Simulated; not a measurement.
# Ionisation energy of TiGe₂N₄ bilayer

TiGe₂N₄ bilayer between vacuum on both sides (LDA, 18 × 18 k-points in the plane). The curve is the electrostatic potential energy of an electron, averaged over planes parallel to the surface; zero is the valence edge.

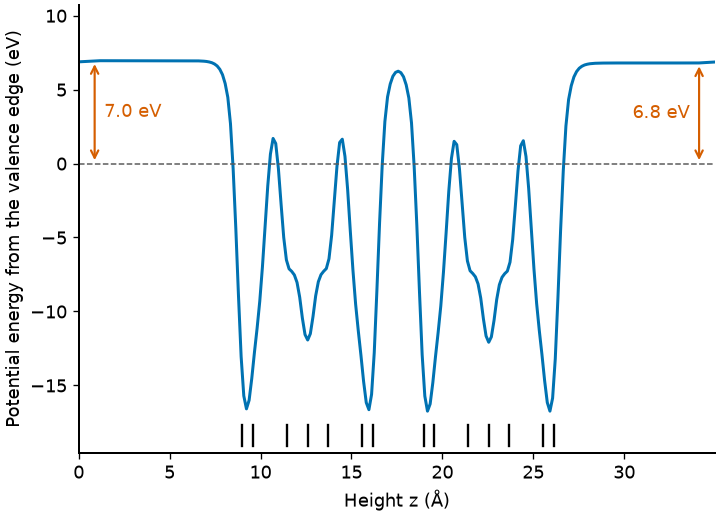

Away from the layers the potential is flat, and its height above the valence edge is the ionisation energy: 6.8 eV on the upper face and 7.0 eV on the lower one. The difference of 0.2 eV is the step that the slab's dipole makes between its two sides. The ticks at the foot mark the 14 atomic layers, 17.1 Å from the first to the last. Near the atoms the curve depends on how their cores are smoothed; only its flat parts count here. LDA puts the valence edge too high as a rule, so measured ionisation energies tend to be larger. Whether such a sheet can be made isn't tested here.

Unless a measurement is named, the values are calculated.

The run (SCF, bands and DOS, LDA, TiGe2N4, 14 atoms, k-mesh 18×18×1, cutoff 420 eV) took 63 s on 4 threads of Intel Xeon Platinum 8488C (Sapphire Rapids), shared host.
